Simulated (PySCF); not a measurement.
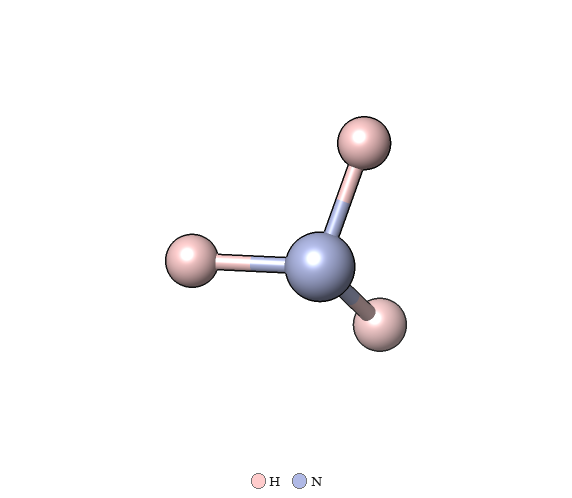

The picture shows a molecular structure as a ball-and-stick model. Every bond is drawn as one stick, whatever its order.

Computed geometry: PBE0-D4/def2-TZVP optimisation. No frequency run is at hand to confirm it as a minimum.

Give the formula.

NH3, 4 atoms: 1 nitrogen and 3 hydrogen.

Which point group does it belong to?

C3v.

How many sets of symmetry-equivalent atoms are there?

2: 3 H, 1 N.

Count the bonded pairs by element.

3 N–H. Sticks follow a distance rule.

Run time: a run of the PBE0-D4/def2-TZVP relaxation behind this (4 atoms in its input) took 3.4 s (wall time) on 4 threads of Arm Neoverse V1. The host was shared with other jobs.
